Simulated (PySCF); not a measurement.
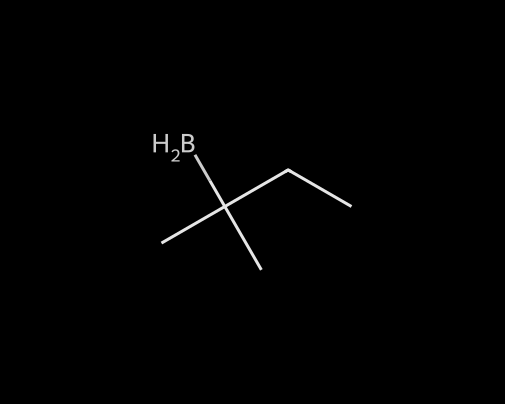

Source: calculation with PySCF.

Skeletal drawing of a molecule.

> Write the SMILES.

BC(C)(C)CC

> Give the formula, hydrogens included.

C5H13B.

> An optimisation with PBE0-D3(BJ)/def2-SVP gave a structure of which point group?

C1. Other conformers may differ.

The PBE0-D3(BJ)/def2-SVP geometry optimisation behind this (19 atoms in its input) took 1.8 min of wall time on one thread of Arm Neoverse V1, with a peak memory of 0.58 GiB. The host was shared with other jobs.
